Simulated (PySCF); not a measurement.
Geometry relaxation of C₅H₇B

The run: geometry relaxation of C₅H₇B. Method and program: B3LYP-D3(BJ)/def2-SVP geometry optimisation from the GFN2-xTB point and Hessian, gas phase (PySCF 2.14.0).

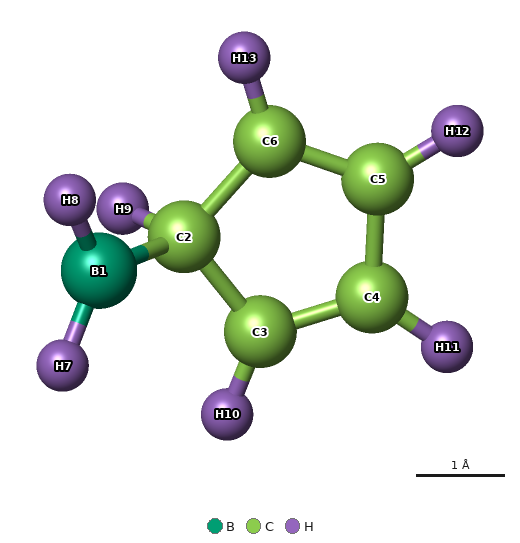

The input geometry (ball-and-stick view, seen at a tilt; atoms are numbered from 1 in the order of the input). Bond lengths as drawn: B–C 1.58 Å, B–H 1.17 Å, C–C 1.34 to 1.49 Å and C–H 1.07 to 1.10 Å.

## The input
```
{"job": {"xc": "B3LYP", "basis": "def2-SVP", "kind": "refine"}, "charge": 0, "multiplicity": 1}
B      1.974255    -0.258408    -0.085276
C      0.444538    -0.375081    -0.445827
C     -0.259693     0.894651    -0.797228
C     -1.343061     1.035550    -0.020072
C     -1.460194    -0.113717     0.846587
C     -0.448571    -0.958385     0.600194
H      2.623703     0.581429    -0.572339
H      2.462682    -1.036524     0.636058
H      0.471322    -1.039252    -1.322365
H      0.100832     1.574272    -1.547215
H     -2.036765     1.857854    -0.023703
H     -2.251307    -0.246903     1.563437
H     -0.253927    -1.902647     1.074401
```

The first line tells a small driver script what to run in PySCF; the rest is the geometry in Å.

Run on 1 CPU thread, shared host.

Launch command:
```bash
OMP_NUM_THREADS=1 python <driver script> task.json out
```

## Log
```
step      E/eV     max force
  0     -5969.91847   1.0802
  1     -5970.02268   0.1007
  2     -5970.02535   0.0497
  3     -5970.02532   0.0696
  4     -5970.02511   0.0782
  5     -5970.02565   0.0190
  6     -5970.02567   0.0049
```

## Trajectory as extended XYZ (Å, eV, eV/Å), 7 frames, from step=0 to step=6
```
13
Properties=species:S:1:pos:R:3:forces:R:3 step=0 energy=-5969.91847
B     1.9743   -0.2584   -0.0853   -1.0540  -0.0670  -0.2270
C     0.4445   -0.3751   -0.4458    0.0100   0.3380   0.4450
C    -0.2597    0.8947   -0.7972    0.4570   0.0170  -0.3360
C    -1.3431    1.0355   -0.0201   -0.2520   0.2250   0.0140
C    -1.4602   -0.1137    0.8466   -0.2750  -0.0150   0.1950
C    -0.4486   -0.9584    0.6002    0.4190  -0.3840  -0.0320
H     2.6237    0.5814   -0.5723    0.5770   0.6680  -0.4250
H     2.4627   -1.0365    0.6361    0.4420  -0.6630   0.5700
H     0.4713   -1.0393   -1.3224    0.1720  -0.3680  -0.4640
H     0.1008    1.5743   -1.5472    0.1620   0.4330  -0.4100
H    -2.0368    1.8579   -0.0237   -0.3300   0.4820  -0.0560
H    -2.2513   -0.2469    1.5634   -0.3930  -0.1400   0.4120
H    -0.2539   -1.9026    1.0744    0.0650  -0.5270   0.3140
13
Properties=species:S:1:pos:R:3:forces:R:3 step=1 energy=-5970.02268
B     1.9878   -0.2722   -0.1020   -0.0720  -0.0100  -0.0510
C     0.4494   -0.3438   -0.4041    0.0760   0.0230   0.0430
C    -0.2603    0.9224   -0.7839    0.0310   0.0580  -0.0660
C    -1.3786    1.0411   -0.0310   -0.0360   0.0860  -0.0370
C    -1.4974   -0.1226    0.8450   -0.0510  -0.0540   0.0680
C    -0.4517   -0.9542    0.6285    0.0180  -0.0800   0.0370
H     2.6797    0.5489   -0.6485   -0.0020   0.0380  -0.0340
H     2.5099   -1.0954    0.6046    0.0020  -0.0570   0.0380
H     0.5247   -1.0224   -1.2958    0.0420  -0.0080  -0.0040
H     0.1081    1.6251   -1.5299    0.0160   0.0290  -0.0300
H    -2.0884    1.8685   -0.0594   -0.0150   0.0290  -0.0090
H    -2.3076   -0.2799    1.5578   -0.0190  -0.0140   0.0230
H    -0.2519   -1.9025    1.1254    0.0100  -0.0400   0.0220
13
Properties=species:S:1:pos:R:3:forces:R:3 step=2 energy=-5970.02535
B     1.9966   -0.2798   -0.1101   -0.0270  -0.0160   0.0010
C     0.4552   -0.3296   -0.3848    0.0280   0.0230   0.0340
C    -0.2599    0.9323   -0.7762   -0.0250  -0.0020   0.0150
C    -1.3906    1.0415   -0.0366    0.0340  -0.0020  -0.0210
C    -1.5091   -0.1250    0.8431    0.0320  -0.0240  -0.0040
C    -0.4510   -0.9481    0.6415   -0.0230   0.0160   0.0020
H     2.6863    0.5389   -0.6678   -0.0130  -0.0070   0.0010
H     2.5192   -1.1249    0.5769   -0.0240   0.0190  -0.0190
H     0.5433   -1.0110   -1.2764    0.0040   0.0020   0.0030
H     0.1132    1.6376   -1.5194   -0.0040  -0.0030   0.0020
H    -2.1076    1.8640   -0.0754    0.0110  -0.0110  -0.0020
H    -2.3263   -0.2891    1.5483    0.0110  -0.0010  -0.0090
H    -0.2456   -1.8939    1.1437   -0.0040   0.0050  -0.0040
13
Properties=species:S:1:pos:R:3:forces:R:3 step=3 energy=-5970.02532
B     1.9950   -0.2784   -0.1112    0.0230   0.0480  -0.0360
C     0.4559   -0.3285   -0.3814   -0.0120   0.0020  -0.0050
C    -0.2581    0.9341   -0.7727   -0.0050  -0.0040   0.0090
C    -1.3887    1.0418   -0.0337    0.0040  -0.0090   0.0000
C    -1.5097   -0.1279    0.8425    0.0040   0.0050  -0.0110
C    -0.4528   -0.9509    0.6396    0.0050   0.0160  -0.0040
H     2.6872    0.5217   -0.6973   -0.0420  -0.0430   0.0350
H     2.5118   -1.1045    0.5986    0.0190  -0.0150   0.0060
H     0.5495   -1.0068   -1.2757   -0.0020   0.0050   0.0090
H     0.1162    1.6408   -1.5141   -0.0040  -0.0060   0.0070
H    -2.1049    1.8646   -0.0716    0.0030  -0.0030   0.0000
H    -2.3280   -0.2938    1.5457    0.0060   0.0020  -0.0070
H    -0.2497   -1.8992    1.1381    0.0010   0.0040  -0.0010
13
Properties=species:S:1:pos:R:3:forces:R:3 step=4 energy=-5970.02511
B     1.9924   -0.2805   -0.1096    0.0460  -0.0370   0.0420
C     0.4568   -0.3246   -0.3798   -0.0570  -0.0320  -0.0430
C    -0.2609    0.9323   -0.7785    0.0360  -0.0090   0.0010
C    -1.3892    1.0417   -0.0385   -0.0430  -0.0150   0.0280
C    -1.5058   -0.1237    0.8443   -0.0360   0.0330  -0.0070
C    -0.4492   -0.9462    0.6437    0.0250  -0.0050  -0.0050
H     2.6768    0.5474   -0.6543    0.0440   0.0220  -0.0200
H     2.5120   -1.1413    0.5593   -0.0050   0.0240  -0.0150
H     0.5550   -1.0093   -1.2695   -0.0050   0.0090   0.0080
H     0.1093    1.6350   -1.5253    0.0050   0.0000   0.0040
H    -2.1072    1.8625   -0.0797   -0.0070   0.0020   0.0030
H    -2.3224   -0.2882    1.5490   -0.0090   0.0020   0.0060
H    -0.2440   -1.8921    1.1455    0.0040   0.0050   0.0000
13
Properties=species:S:1:pos:R:3:forces:R:3 step=5 energy=-5970.02565
B     1.9970   -0.2814   -0.1120   -0.0120  -0.0040   0.0060
C     0.4568   -0.3251   -0.3789    0.0130   0.0070   0.0120
C    -0.2593    0.9343   -0.7735   -0.0100   0.0030   0.0010
C    -1.3920    1.0408   -0.0376    0.0100   0.0010  -0.0050
C    -1.5103   -0.1256    0.8422    0.0090  -0.0070   0.0010
C    -0.4501   -0.9458    0.6443   -0.0110   0.0000   0.0020
H     2.6862    0.5341   -0.6732    0.0020   0.0050  -0.0070
H     2.5179   -1.1294    0.5703   -0.0060   0.0000  -0.0020
H     0.5480   -1.0069   -1.2704    0.0000  -0.0030  -0.0050
H     0.1138    1.6396   -1.5163    0.0000   0.0000   0.0000
H    -2.1107    1.8612   -0.0792    0.0020  -0.0020  -0.0010
H    -2.3290   -0.2916    1.5446    0.0020  -0.0010  -0.0020
H    -0.2444   -1.8913    1.1466   -0.0010   0.0000  -0.0010
13
Properties=species:S:1:pos:R:3:forces:R:3 step=6 energy=-5970.02567
B     1.9966   -0.2808   -0.1118    0.0020   0.0020  -0.0040
C     0.4570   -0.3249   -0.3783   -0.0020   0.0010   0.0000
C    -0.2591    0.9345   -0.7731    0.0000   0.0000   0.0010
C    -1.3914    1.0410   -0.0370    0.0000  -0.0010   0.0000
C    -1.5101   -0.1260    0.8422    0.0000   0.0000  -0.0010
C    -0.4505   -0.9464    0.6439    0.0010   0.0010   0.0000
H     2.6859    0.5316   -0.6781   -0.0020  -0.0010   0.0020
H     2.5164   -1.1264    0.5739    0.0010  -0.0020   0.0020
H     0.5494   -1.0063   -1.2703    0.0000   0.0000   0.0000
H     0.1141    1.6399   -1.5159    0.0000   0.0000   0.0000
H    -2.1100    1.8614   -0.0785    0.0000   0.0000   0.0000
H    -2.3291   -0.2923    1.5442    0.0010   0.0000  -0.0010
H    -0.2453   -1.8924    1.1454    0.0000   0.0000   0.0000
```

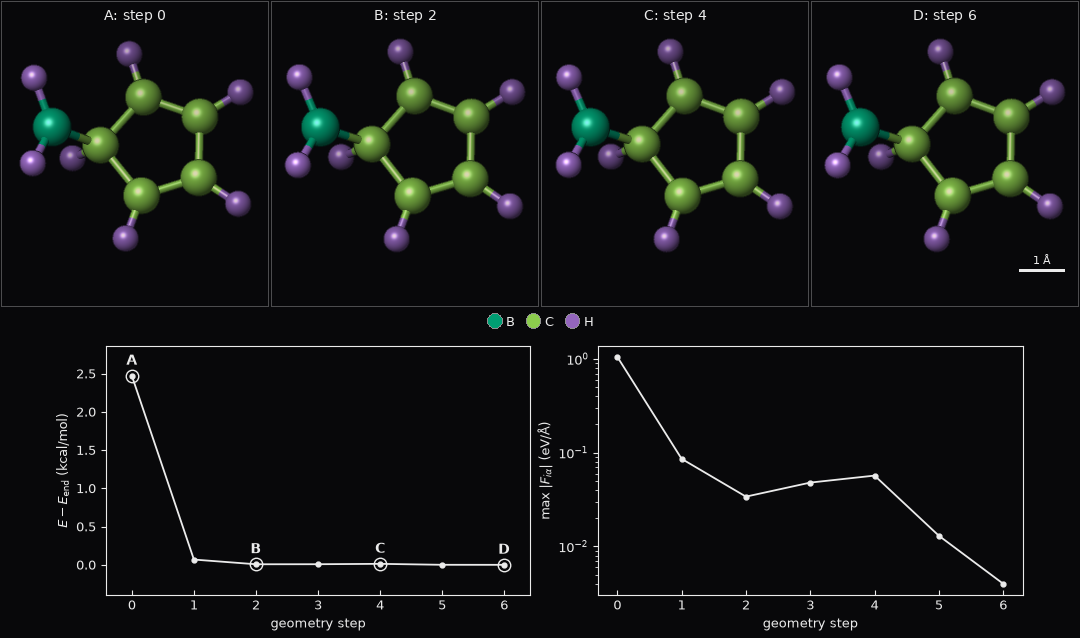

Frames of the relaxation (ball-and-stick view, seen at a tilt) above the curves, on which the letters mark them (steps are counted from 0).

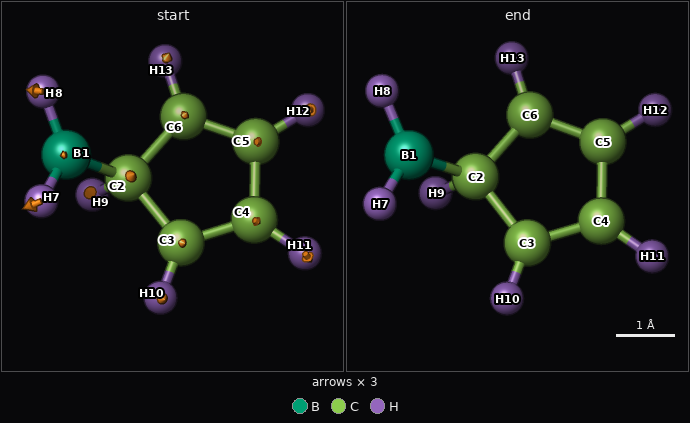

Before (left) and after (right) the relaxation, at one scale (ball-and-stick view, seen at a tilt). The orange arrows give the displacements, magnified 3 times. The largest move after the best rigid fit is that of H7, 0.13 Å. By element the largest moves are H 0.13 Å, C 0.09 Å, B 0.04 Å. Among the contacts that change: B1–H7 1.168 → 1.207 Å, C2–H9 1.100 → 1.126 Å, C4–C5 1.444 → 1.466 Å, C3–H10 1.074 → 1.090 Å. Among the angles that change: B1–C2–H9 101.7° → 94.1°, B1–C2–C3 116.6° → 119.4°. Over 6 geometry steps the energy falls by 2.47 kcal/mol. Largest force component: 1.1 eV/Å at the start, 0.004 eV/Å at the end. (Atoms are counted from 1 in the order of the input.)

## Results in brief

```csv
quantity,value
outcome,converged
total energy,−219.394398 hartree
wall time,79 s
peak memory,0.56 GiB
```

Hardware: one thread of Intel Xeon Platinum 8488C. The machine was shared with other jobs.
